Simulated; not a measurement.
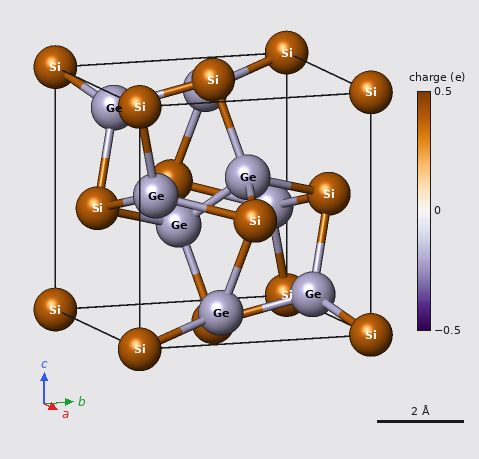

Shown here is a ball-and-stick view of the crystal, taken slightly off an axis. Thin lines show the simulation cell, with boundary atoms drawn in all their periodic places. The atoms of this SiGe$_{2}$ cell are coloured by their Bader charge.

The numbers come from an electronic-structure code, DFT, PAW plane waves, r2SCAN, using 500 eV cutoff, k-point mesh 6×6×6, Fermi-Dirac smearing of 0.1 eV, no spin polarisation. The pressure of the cell is 27 GPa.

Which way does the charge move?

Most positive: Si; most negative: Ge. Charges: about Si +0.4 e; Ge -0.2 e.

Origin: a generated cell, made by putting these elements into a known structure type (the compound may or may not exist in this form); unrelaxed. A calculation with the program used it as input.

At this level of theory the cell isn't at rest (compressed, at 27 GPa and force components up to 1.8 eV/Å), so its distances can differ from those at equilibrium, the more so the softer the solid.

Time and hardware: the run behind this (12 atoms in its input) took 2.8 min of wall time on one thread (processor not recorded). The program was a development build.
